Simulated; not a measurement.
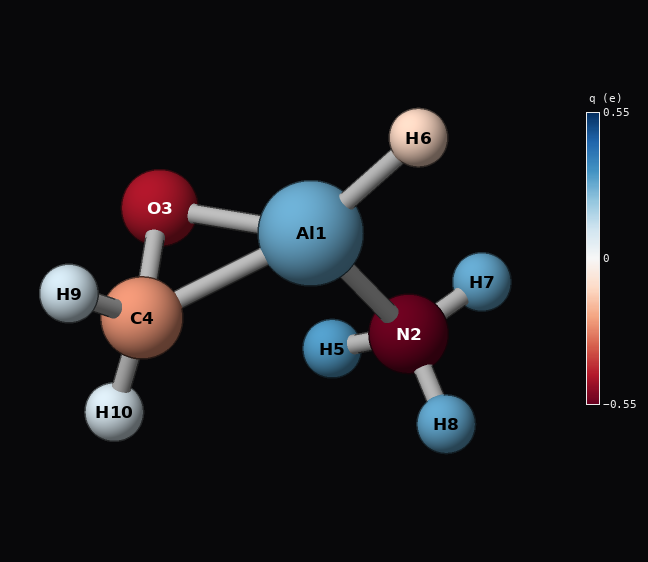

Atoms are coloured by their Mulliken charges. The geometry was computed by an optimisation with PBE0-D4/def2-TZVP. Method: RKS PBE0-D4/def2-TZVP.

Give the Mulliken charges atom by atom.

```csv
atom,value (e)
Al1,0.27
N2,−0.54
O3,−0.44
C4,−0.24
H5,0.31
H6,−0.11
H7,0.28
H8,0.29
H9,0.11
H10,0.08
```

Mulliken values depend strongly on the basis set and can even reverse the polarity of a bond.

Time and hardware: the PBE0-D4/def2-TZVP run behind this (10 atoms in its input) took 58 s of wall time on 4 threads of Arm Neoverse V1. The host was shared, so the time is rough. The program was a development build.
